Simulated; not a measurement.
## C10H21N3O2: geometry relaxation (part 1 of 4)

- system: C10H21N3O2 (disordered cell, 36 atoms in the cell)
- method: DFT r2SCAN-D3(BJ), scalar-relativistic, plane waves, PAW, no spin polarisation

The run did not end well. It belongs to a series of runs on one base structure; here: start relaxed. Figures and captions count atoms from 1; the log counts them from 0 in places.

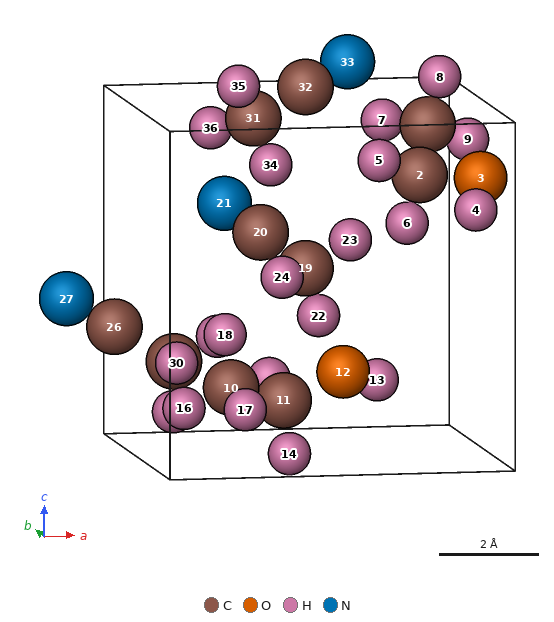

*The input geometry (spheres-only view of the cell of the calculation, seen slightly off an axis; atoms are numbered from 1 in the order of the input).*

**What the run reported**

| quantity | value |
| --- | --- |
| outcome | not converged |
| hardware | 1 thread of Intel Xeon (Sapphire Rapids), 10 GiB of memory available, shared host |
| wall time | 3 min |
| peak memory | 0.77 GiB |

**What went wrong**

The run did not converge: “geometry relaxation did not converge after 15 steps: max|allowed force component| = 5.31e-1 eV/Å (threshold 3.0e-1). Raise `relax.max_steps` over both its present limit and 15, loosen `relax.f_tol`, or start from a geometry closer to equilibrium …” Its last values aren't those of a finished run. Notes on the run: the dispersion correction has no parameters fitted for this combination and takes those fitted for r2SCAN with other terms. The input asks for low accuracy.

**Input**
```yaml
accuracy: low
crystal:
  lattice:
    - [7.140037, 0.0, 0.0]
    - [0.0, 7.140037, 0.0]
    - [0.0, 0.0, 7.140037]
  atoms:
    - { symbol: C, position: [0.8382464, 0.480152, 0.9353356] }
    - { symbol: C, position: [0.7834953, 0.3154779, 0.8139901] }
    - { symbol: O, position: [0.9352108, 0.1855207, 0.819296] }
    - { symbol: H, position: [0.9012132, 0.0791402, 0.7416174] }
    - { symbol: H, position: [0.654074, 0.2511942, 0.8671087] }
    - { symbol: H, position: [0.7563131, 0.3625005, 0.6699281] }
    - { symbol: H, position: [0.7270273, 0.5853907, 0.937074] }
    - { symbol: H, position: [0.8640253, 0.4333226, 1.0785934] }
    - { symbol: H, position: [0.9661432, 0.5444969, 0.8816467] }
    - { symbol: C, position: [0.1803873, 0.0174291, 0.2582264] }
    - { symbol: C, position: [0.353286, 0.1262681, 0.202548] }
    - { symbol: O, position: [0.5090969, 0.0390334, 0.2922568] }
    - { symbol: H, position: [0.6209269, 0.1081255, 0.2572289] }
    - { symbol: H, position: [0.3699251, 0.1246842, 0.0494975] }
    - { symbol: H, position: [0.3397836, 0.2732555, 0.2463226] }
    - { symbol: H, position: [0.0553685, 0.0777335, 0.1935612] }
    - { symbol: H, position: [0.1935885, -0.1282165, 0.2135788] }
    - { symbol: H, position: [0.1634828, 0.0201786, 0.4101705] }
    - { symbol: C, position: [0.5039608, 0.5821904, 0.5176264] }
    - { symbol: C, position: [0.4040599, 0.7392468, 0.6025473] }
    - { symbol: "N", position: [0.3234767, 0.8659335, 0.6710473] }
    - { symbol: H, position: [0.5486571, 0.6186744, 0.3760495] }
    - { symbol: H, position: [0.6273615, 0.5472032, 0.6008191] }
    - { symbol: H, position: [0.41289, 0.4595989, 0.5105342] }
    - { symbol: C, position: [0.1066428, 0.4978747, 0.2715148] }
    - { symbol: C, position: [-0.0460605, 0.6000578, 0.3615077] }
    - { symbol: "N", position: [-0.169236, 0.682482, 0.434099] }
    - { symbol: H, position: [0.1118407, 0.5316064, 0.1224912] }
    - { symbol: H, position: [0.2402201, 0.5359617, 0.3353848] }
    - { symbol: H, position: [0.0856062, 0.3472702, 0.2872813] }
    - { symbol: C, position: [0.373173, 0.6880899, 0.9376587] }
    - { symbol: C, position: [0.541466, 0.7782022, 1.0112501] }
    - { symbol: "N", position: [0.6772165, 0.8508897, 1.0706113] }
    - { symbol: H, position: [0.4077195, 0.6052688, 0.8138844] }
    - { symbol: H, position: [0.3124334, 0.5958266, 1.0433518] }
    - { symbol: H, position: [0.2696077, 0.7936953, 0.8989988] }
basis:
  ecutwfc: 500.0
kpoints:
  mp_grid: { grid: [1, 1, 1] }
hamiltonian:
  xc: r2scan
  dispersion: d3bj
scf:
  occupations: { method: fermi_dirac, width: 0.02 }
  lower_state_search: "off"
relax:
  f_tol: 0.3
  max_steps: 15
  adjacent_minimum: "off"
```

Launched with:
```bash
dft run input.yaml --threads 1 --pin off --max-ram 3072MiB --backend cpu --events-out ev --progress --plain --runs-dir out
```

**The program's output**
```
Warning: the engine holds no damping parameters fitted to this dispersion correction and functional, so the run takes those fitted to r2scan beside the three-body term, which d3bj leaves out (hamiltonian.dispersion, under Limitations)
settings of this run that can trade accuracy for cost: accuracy: low. Do not mix this run's numbers with those of runs without the same settings; the input reference describes each key
Engine: dft, x86_64-unknown-linux-gnu
Pseudopotentials: kind: paw
Pseudopotential: C, paw, valence charge 4, recommended cutoff 500 eV (meta_gga), C.paw
Pseudopotential: O, paw, valence charge 6, recommended cutoff 500 eV (meta_gga), O.paw
Pseudopotential: H, paw, valence charge 1, recommended cutoff 500 eV (meta_gga), H.paw
Pseudopotential: N, paw, valence charge 5, recommended cutoff 500 eV (meta_gga), N.paw
Functional definition: r2SCAN
  parameter k0 = 0.174
  parameter k1 = 0.065
  parameter a1 = 4.9479
  exchange = r2scan_x(k0 = k0, k1 = k1, a1 = a1)
  correlation = r2scan_c
Crystal: 36 atoms, lattice volume = 364.000 Å³
Basis set: ecut = 500 eV, 9171 PW (Γ), exchange–correlation on 162×162×162 points (27 copies of the dense FFT grid, shifted against one another)
Bands: 80, of which v1, the nominal top of the filled ones, is band 44 counted from 1 (43 counted from 0)
Symmetry: 1 space group operations
Space group: P1 (ITA 1), of the structure as read, at distance tolerance 7.1e-5 Å
k-points: 1
Non-local potential: C, projectors of the file, l = 0: 2, l = 1: 2, l = 2: 1
Non-local potential: O, projectors of the file, l = 0: 2, l = 1: 2, l = 2: 1
Non-local potential: H, projectors of the file, l = 0: 2, l = 1: 1
Non-local potential: N, projectors of the file, l = 0: 2, l = 1: 2, l = 2: 1
PAW form: soft (Blöchl's): semilocal exchange-correlation on the pseudo side does not see the compensation charge
PAW frozen core: C, regenerated for the run's functional (the file was generated under x = pbe(κ = 0.804, μ = 0.2195149727645171), c = pbe(β = 0.06672455060314922))
PAW frozen core: O, regenerated for the run's functional (the file was generated under x = pbe(κ = 0.804, μ = 0.2195149727645171), c = pbe(β = 0.06672455060314922))
PAW frozen core: N, regenerated for the run's functional (the file was generated under x = pbe(κ = 0.804, μ = 0.2195149727645171), c = pbe(β = 0.06672455060314922))
PAW one-centre angular grid: C, 302 points (default); XC on 239 of its mesh's 2573 points in the sphere
PAW one-centre angular grid: O, 302 points (default); XC on 160 Gauss nodes
PAW one-centre angular grid: H, 302 points (default); XC on 160 Gauss nodes
PAW one-centre angular grid: N, 302 points (default); XC on 160 Gauss nodes
Initial density: superposition of atomic densities (neutral atoms: chi_scale 0, normalization atom), corrected by the library's trained network
Initial wavefunctions: pseudopotential atomic-orbital guess
Functional: x = r2scan, c = r2scan; τ floored in thin density (d = 2e-4 eV/Å³)
SCF iter   1: F=-5140.672485 eV  HF=-5141.328036 eV  |F-HF|=6.56e-1  |Δ(HF+E_count)|=         —  Δρ=7.93e-3  dr2=2.66e-1  dr2_τ=2.98e0  ethr=1.77e-3  ⟨swp⟩=6.0  Hψ=378  notcnv=0  defer=5
preconditioner: auto → Resta (q_TF=auto, 2.153 Å⁻¹)  ε∞=2.3  [insulator: Δε(μ)=5.097 eV  Ē_g=15.593 eV  σ=0.020 eV  W_gap=1.00  n_scr=56 (ndim 8)  ℏωp=17.8 eV  f_vac=0.226  D(μ)=0.00/eV (n_scr^D=0)  ε∞_Penn≈2.3]
SCF iter   2: F=-5140.800058 eV  HF=-5140.824347 eV  |F-HF|=2.43e-2  |Δ(HF+E_count)|=   5.04e-1  Δρ=4.89e-3  dr2=5.57e-2  dr2_τ=8.41e-3  ethr=3.03e-4  ⟨swp⟩=2.0  Hψ=149  notcnv=0  defer=27
SCF iter   3: F=-5140.808301 eV  HF=-5140.816885 eV  |F-HF|=8.58e-3  |Δ(HF+E_count)|=   7.46e-3  Δρ=2.23e-3  dr2=1.86e-2  dr2_τ=2.15e-3  ethr=6.33e-5  ⟨swp⟩=2.0  Hψ=103  notcnv=0
automatic band count: iteration 3 solves 53 bands in place of 80: the levels show a gap, and the empty bands left out lie too high to hold charge; the band table lists the bands solved (type scf.n_extra_bands for more)
SCF iter   4: F=-5140.814145 eV  HF=-5140.814766 eV  |F-HF|=6.21e-4  |Δ(HF+E_count)|=   2.12e-3  Δρ=7.79e-4  dr2=2.68e-3  dr2_τ=4.11e-4  ethr=2.11e-5  ⟨swp⟩=3.0  Hψ=105  notcnv=0
SCF iter   5: F=-5140.815280 eV  HF=-5140.815080 eV  |F-HF|=2.00e-4  |Δ(HF+E_count)|=   3.14e-4  Δρ=2.82e-4  dr2=2.93e-4  dr2_τ=3.64e-5  ethr=3.04e-6  ⟨swp⟩=2.0  Hψ=105  notcnv=0
SCF iter   6: F=-5140.815350 eV  HF=-5140.815305 eV  |F-HF|=4.58e-5  |Δ(HF+E_count)|=   2.25e-4  Δρ=1.00e-4  dr2=4.42e-5  dr2_τ=4.60e-6  ethr=3.33e-7  ⟨swp⟩=2.0  Hψ=96  notcnv=0
SCF iter   7: F=-5140.815350 eV  HF=-5140.815363 eV  |F-HF|=1.37e-5  |Δ(HF+E_count)|=   5.87e-5  Δρ=8.03e-5  dr2=2.77e-5  dr2_τ=3.63e-6  ethr=5.03e-8  ⟨swp⟩=4.0  Hψ=177  notcnv=0
SCF 1 converged in 7 iterations: F = -5140.815350 eV  dr2 = 2.77e-5
  greatest PAW one-centre occupation: 0.875 electrons in one spin orbital (limit 2), on the O atom at site 11 (counted from 0), in its partial waves of l = 0
relax step   1: F+E_penalty+E_count = -5140.81534979 eV  Δ(F+E_penalty+E_count) = +0.000e0 eV  max|allowed force component| = 3.527e0 eV/Å  Δτ_max = 0.0000 Å  (7 SCF iters, dr2 threshold 1.00e-4 eV, accepted)
Initial density: handed on by an earlier stage of this run
Initial wavefunctions: those handed on with the density
iter 1 solved again at ethr=7.73e-4 eV; its pass at ethr=3.10e-3 eV (dr2=6.80e-1 eV) is discarded
SCF iter   1: F=-5141.986013 eV  HF=-5142.241951 eV  |F-HF|=2.56e-1  |Δ(HF+E_count)|=         —  Δρ=1.97e-2  dr2=6.90e-1  dr2_τ=2.17e0  ethr=7.73e-4  ⟨swp⟩=1.0  Hψ=249  notcnv=0  defer=1
automatic band count: iteration 1 solves 51 bands in place of 80: the levels show a gap, and the empty bands left out lie too high to hold charge; the band table lists the bands solved (type scf.n_extra_bands for more)
preconditioner: auto → Resta (q_TF=auto, 2.153 Å⁻¹)  ε∞=3.0  [insulator: Δε(μ)=5.128 eV  Ē_g=12.909 eV  σ=0.020 eV  W_gap=1.00  n_scr=56 (ndim 8)  ℏωp=18.3 eV  f_vac=0.233  D(μ)=0.00/eV (n_scr^D=0)  ε∞_Penn≈3.0]
SCF iter   2: F=-5142.188539 eV  HF=-5142.205215 eV  |F-HF|=1.67e-2  |Δ(HF+E_count)|=   3.67e-2  Δρ=9.14e-3  dr2=1.11e-1  dr2_τ=6.86e-3  ethr=7.73e-4  ⟨swp⟩=3.0  Hψ=101  notcnv=0  defer=1
SCF iter   3: F=-5142.199902 eV  HF=-5142.206530 eV  |F-HF|=6.63e-3  |Δ(HF+E_count)|=   1.31e-3  Δρ=2.28e-3  dr2=1.31e-2  dr2_τ=2.16e-3  ethr=1.26e-4  ⟨swp⟩=3.0  Hψ=101  notcnv=0  defer=3
SCF iter   4: F=-5142.205214 eV  HF=-5142.206618 eV  |F-HF|=1.40e-3  |Δ(HF+E_count)|=   8.76e-5  Δρ=9.41e-4  dr2=2.64e-3  dr2_τ=4.91e-4  ethr=1.49e-5  ⟨swp⟩=2.0  Hψ=97  notcnv=0  defer=3
SCF iter   5: F=-5142.206519 eV  HF=-5142.206515 eV  |F-HF|=3.69e-6  |Δ(HF+E_count)|=   1.03e-4  Δρ=2.35e-4  dr2=1.66e-4  dr2_τ=1.17e-5  ethr=3.00e-6  ⟨swp⟩=2.0  Hψ=86  notcnv=0  defer=3
SCF iter   6: F=-5142.206570 eV  HF=-5142.206562 eV  |F-HF|=8.07e-6  |Δ(HF+E_count)|=   4.74e-5  Δρ=7.36e-5  dr2=2.00e-5  dr2_τ=1.98e-6  ethr=1.14e-7  ⟨swp⟩=3.0  Hψ=214  notcnv=0
SCF 2 converged in 6 iterations: F = -5142.206570 eV  dr2 = 2.00e-5
[...]
  greatest PAW one-centre occupation: 0.874 electrons in one spin orbital (limit 2), on the O atom at site 11 (counted from 0), in its partial waves of l = 0
relax step   2: F+E_penalty+E_count = -5142.20657048 eV  Δ(F+E_penalty+E_count) = -1.391e0 eV  max|allowed force component| = 8.524e-1 eV/Å  Δτ_max = 0.1962 Å  (6 SCF iters, dr2 threshold 1.00e-4 eV, accepted)
automatic band count: iteration 1 solves 51 bands in place of 80: the levels show a gap, and the empty bands left out lie too high to hold charge; the band table lists the bands solved (type scf.n_extra_bands for more)
preconditioner: auto → Resta (q_TF=auto, 2.153 Å⁻¹)  ε∞=3.0  [insulator: Δε(μ)=5.225 eV  Ē_g=12.970 eV  σ=0.020 eV  W_gap=1.00  n_scr=56 (ndim 8)  ℏωp=18.3 eV  f_vac=0.222  D(μ)=0.00/eV (n_scr^D=0)  ε∞_Penn≈3.0]
  greatest PAW one-centre occupation: 0.873 electrons in one spin orbital (limit 2), on the O atom at site 11 (counted from 0), in its partial waves of l = 0
relax step   3: F+E_penalty+E_count = -5142.94335941 eV  Δ(F+E_penalty+E_count) = -7.368e-1 eV  max|allowed force component| = 7.413e-1 eV/Å  Δτ_max = 0.1945 Å  (10 SCF iters, accepted)
automatic band count: iteration 1 solves 51 bands in place of 80: the levels show a gap, and the empty bands left out lie too high to hold charge; the band table lists the bands solved (type scf.n_extra_bands for more)
preconditioner: auto → Resta (q_TF=auto, 2.153 Å⁻¹)  ε∞=3.0  [insulator: Δε(μ)=5.352 eV  Ē_g=12.920 eV  σ=0.020 eV  W_gap=1.00  n_scr=56 (ndim 8)  ℏωp=18.3 eV  f_vac=0.212  D(μ)=0.00/eV (n_scr^D=0)  ε∞_Penn≈3.0]
relax step   4: F+E_penalty+E_count = -5143.38855513 eV  Δ(F+E_penalty+E_count) = -4.452e-1 eV  max|allowed force component| = 8.057e-1 eV/Å  Δτ_max = 0.1949 Å  (10 SCF iters, accepted)
automatic band count: iteration 1 solves 51 bands in place of 80: the levels show a gap, and the empty bands left out lie too high to hold charge; the band table lists the bands solved (type scf.n_extra_bands for more)
preconditioner: auto → Resta (q_TF=auto, 2.153 Å⁻¹)  ε∞=3.0  [insulator: Δε(μ)=5.414 eV  Ē_g=12.863 eV  σ=0.020 eV  W_gap=1.00  n_scr=56 (ndim 8)  ℏωp=18.3 eV  f_vac=0.201  D(μ)=0.00/eV (n_scr^D=0)  ε∞_Penn≈3.0]
  greatest PAW one-centre occupation: 0.872 electrons in one spin orbital (limit 2), on the O atom at site 11 (counted from 0), in its partial waves of l = 0
relax step   5: F+E_penalty+E_count = -5143.74631471 eV  Δ(F+E_penalty+E_count) = -3.578e-1 eV  max|allowed force component| = 8.686e-1 eV/Å  Δτ_max = 0.1948 Å  (7 SCF iters, dr2 threshold 1.00e-4 eV, accepted)
automatic band count: iteration 1 solves 51 bands in place of 80: the levels show a gap, and the empty bands left out lie too high to hold charge; the band table lists the bands solved (type scf.n_extra_bands for more)
preconditioner: auto → Resta (q_TF=auto, 2.153 Å⁻¹)  ε∞=3.0  [insulator: Δε(μ)=5.444 eV  Ē_g=12.862 eV  σ=0.020 eV  W_gap=1.00  n_scr=56 (ndim 8)  ℏωp=18.3 eV  f_vac=0.195  D(μ)=0.00/eV (n_scr^D=0)  ε∞_Penn≈3.0]
relax step   6: F+E_penalty+E_count = -5144.03034702 eV  Δ(F+E_penalty+E_count) = -2.840e-1 eV  max|allowed force component| = 5.967e-1 eV/Å  Δτ_max = 0.1949 Å  (7 SCF iters, dr2 threshold 1.00e-4 eV, accepted)
automatic band count: iteration 1 solves 51 bands in place of 80: the levels show a gap, and the empty bands left out lie too high to hold charge; the band table lists the bands solved (type scf.n_extra_bands for more)
preconditioner: auto → Resta (q_TF=auto, 2.153 Å⁻¹)  ε∞=3.0  [insulator: Δε(μ)=5.389 eV  Ē_g=12.885 eV  σ=0.020 eV  W_gap=1.00  n_scr=56 (ndim 8)  ℏωp=18.3 eV  f_vac=0.189  D(μ)=0.00/eV (n_scr^D=0)  ε∞_Penn≈3.0]
relax step   7: F+E_penalty+E_count = -5144.23901941 eV  Δ(F+E_penalty+E_count) = -2.087e-1 eV  max|allowed force component| = 4.128e-1 eV/Å  Δτ_max = 0.1956 Å  (7 SCF iters, dr2 threshold 1.00e-4 eV, accepted)
automatic band count: iteration 1 solves 51 bands in place of 80: the levels show a gap, and the empty bands left out lie too high to hold charge; the band table lists the bands solved (type scf.n_extra_bands for more)
preconditioner: auto → Resta (q_TF=auto, 2.153 Å⁻¹)  ε∞=3.1  [insulator: Δε(μ)=5.344 eV  Ē_g=12.252 eV  σ=0.020 eV  W_gap=1.00  n_scr=56 (ndim 8)  ℏωp=17.8 eV  f_vac=0.188  D(μ)=0.00/eV (n_scr^D=0)  ε∞_Penn≈3.1]
  greatest PAW one-centre occupation: 0.871 electrons in one spin orbital (limit 2), on the O atom at site 2 (counted from 0), in its partial waves of l = 0
relax step   8: F+E_penalty+E_count = -5144.39335856 eV  Δ(F+E_penalty+E_count) = -1.543e-1 eV  max|allowed force component| = 4.993e-1 eV/Å  Δτ_max = 0.1920 Å  (10 SCF iters, accepted)
automatic band count: iteration 1 solves 52 bands in place of 80: the levels show a gap, and the empty bands left out lie too high to hold charge; the band table lists the bands solved (type scf.n_extra_bands for more)
preconditioner: auto → Resta (q_TF=auto, 2.153 Å⁻¹)  ε∞=3.1  [insulator: Δε(μ)=5.193 eV  Ē_g=12.422 eV  σ=0.020 eV  W_gap=1.00  n_scr=56 (ndim 8)  ℏωp=17.8 eV  f_vac=0.180  D(μ)=0.00/eV (n_scr^D=0)  ε∞_Penn≈3.1]
relax step   9: F+E_penalty+E_count = -5144.47296514 eV  Δ(F+E_penalty+E_count) = -7.961e-2 eV  max|allowed force component| = 6.497e-1 eV/Å  Δτ_max = 0.1965 Å  (7 SCF iters, dr2 threshold 1.00e-4 eV, accepted)
automatic band count: iteration 1 solves 52 bands in place of 80: the levels show a gap, and the empty bands left out lie too high to hold charge; the band table lists the bands solved (type scf.n_extra_bands for more)
preconditioner: auto → Resta (q_TF=auto, 2.153 Å⁻¹)  ε∞=3.1  [insulator: Δε(μ)=5.113 eV  Ē_g=12.383 eV  σ=0.020 eV  W_gap=1.00  n_scr=56 (ndim 8)  ℏωp=17.8 eV  f_vac=0.182  D(μ)=0.00/eV (n_scr^D=0)  ε∞_Penn≈3.1]
relax step  10: F+E_penalty+E_count = -5144.53124015 eV  Δ(F+E_penalty+E_count) = -5.828e-2 eV  max|allowed force component| = 1.082e0 eV/Å  Δτ_max = 0.1912 Å  (7 SCF iters, dr2 threshold 1.00e-4 eV, accepted)
automatic band count: iteration 1 solves 52 bands in place of 80: the levels show a gap, and the empty bands left out lie too high to hold charge; the band table lists the bands solved (type scf.n_extra_bands for more)
preconditioner: auto → Resta (q_TF=auto, 2.153 Å⁻¹)  ε∞=3.1  [insulator: Δε(μ)=5.099 eV  Ē_g=12.360 eV  σ=0.020 eV  W_gap=1.00  n_scr=56 (ndim 8)  ℏωp=17.8 eV  f_vac=0.174  D(μ)=0.00/eV (n_scr^D=0)  ε∞_Penn≈3.1]
relax step  11: F+E_penalty+E_count = -5144.59031077 eV  Δ(F+E_penalty+E_count) = -5.907e-2 eV  max|allowed force component| = 1.100e0 eV/Å  Δτ_max = 0.1498 Å  (6 SCF iters, dr2 threshold 1.00e-4 eV, accepted)
automatic band count: iteration 1 solves 52 bands in place of 80: the levels show a gap, and the empty bands left out lie too high to hold charge; the band table lists the bands solved (type scf.n_extra_bands for more)
preconditioner: auto → Resta (q_TF=auto, 2.153 Å⁻¹)  ε∞=3.1  [insulator: Δε(μ)=5.054 eV  Ē_g=12.305 eV  σ=0.020 eV  W_gap=1.00  n_scr=56 (ndim 8)  ℏωp=17.8 eV  f_vac=0.172  D(μ)=0.00/eV (n_scr^D=0)  ε∞_Penn≈3.1]
relax step  12: F+E_penalty+E_count = -5144.66300239 eV  Δ(F+E_penalty+E_count) = -7.269e-2 eV  max|allowed force component| = 1.005e0 eV/Å  Δτ_max = 0.1749 Å  (7 SCF iters, dr2 threshold 1.00e-4 eV, accepted)
automatic band count: iteration 1 solves 51 bands in place of 80: the levels show a gap, and the empty bands left out lie too high to hold charge; the band table lists the bands solved (type scf.n_extra_bands for more)
preconditioner: auto → Resta (q_TF=auto, 2.153 Å⁻¹)  ε∞=3.2  [insulator: Δε(μ)=5.108 eV  Ē_g=12.156 eV  σ=0.020 eV  W_gap=1.00  n_scr=56 (ndim 8)  ℏωp=17.8 eV  f_vac=0.169  D(μ)=0.00/eV (n_scr^D=0)  ε∞_Penn≈3.2]
relax step  13: F+E_penalty+E_count = -5144.73891913 eV  Δ(F+E_penalty+E_count) = -7.592e-2 eV  max|allowed force component| = 4.821e-1 eV/Å  Δτ_max = 0.2000 Å  (7 SCF iters, dr2 threshold 1.00e-4 eV, accepted)
automatic band count: iteration 1 solves 51 bands in place of 80: the levels show a gap, and the empty bands left out lie too high to hold charge; the band table lists the bands solved (type scf.n_extra_bands for more)
preconditioner: auto → Resta (q_TF=auto, 2.153 Å⁻¹)  ε∞=3.2  [insulator: Δε(μ)=5.141 eV  Ē_g=12.164 eV  σ=0.020 eV  W_gap=1.00  n_scr=56 (ndim 8)  ℏωp=17.8 eV  f_vac=0.166  D(μ)=0.00/eV (n_scr^D=0)  ε∞_Penn≈3.2]
relax step  14: F+E_penalty+E_count = -5144.79802901 eV  Δ(F+E_penalty+E_count) = -5.911e-2 eV  max|allowed force component| = 3.803e-1 eV/Å  Δτ_max = 0.1950 Å  (10 SCF iters, accepted)
automatic band count: iteration 1 solves 51 bands in place of 80: the levels show a gap, and the empty bands left out lie too high to hold charge; the band table lists the bands solved (type scf.n_extra_bands for more)
preconditioner: auto → Resta (q_TF=auto, 2.153 Å⁻¹)  ε∞=3.1  [insulator: Δε(μ)=5.208 eV  Ē_g=12.168 eV  σ=0.020 eV  W_gap=1.00  n_scr=56 (ndim 8)  ℏωp=17.8 eV  f_vac=0.165  D(μ)=0.00/eV (n_scr^D=0)  ε∞_Penn≈3.1]
relax step  15: F+E_penalty+E_count = -5144.84847357 eV  Δ(F+E_penalty+E_count) = -5.044e-2 eV  max|allowed force component| = 5.314e-1 eV/Å  Δτ_max = 0.1950 Å  (10 SCF iters, accepted)
```

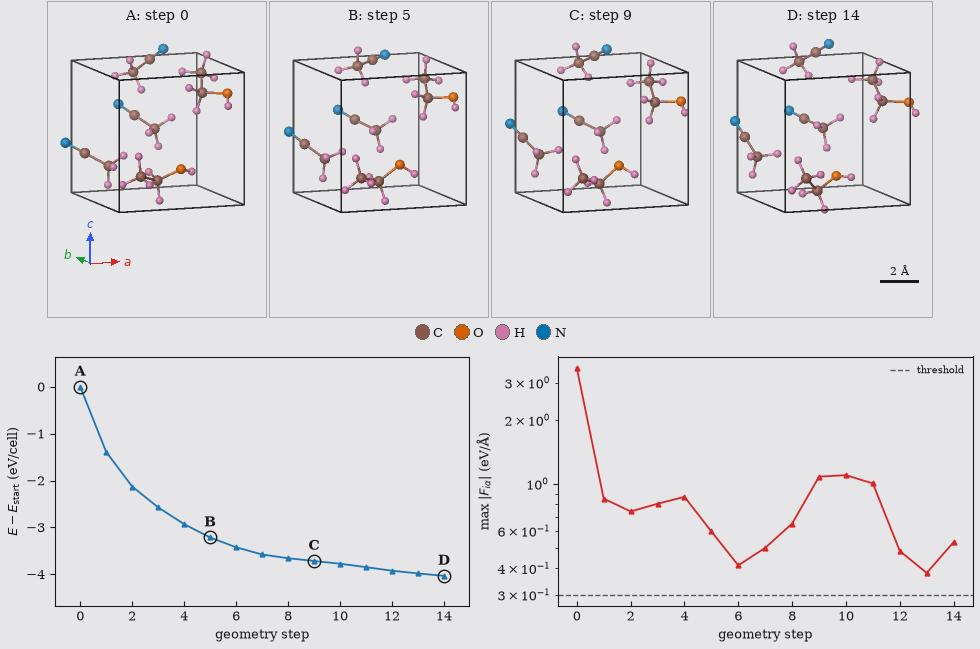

*Frames of the relaxation (ball-and-stick view of the cell of the calculation, seen slightly off an axis) above the curves, on which the letters mark them (the first geometry is step 0 here and step 1 in the log).*
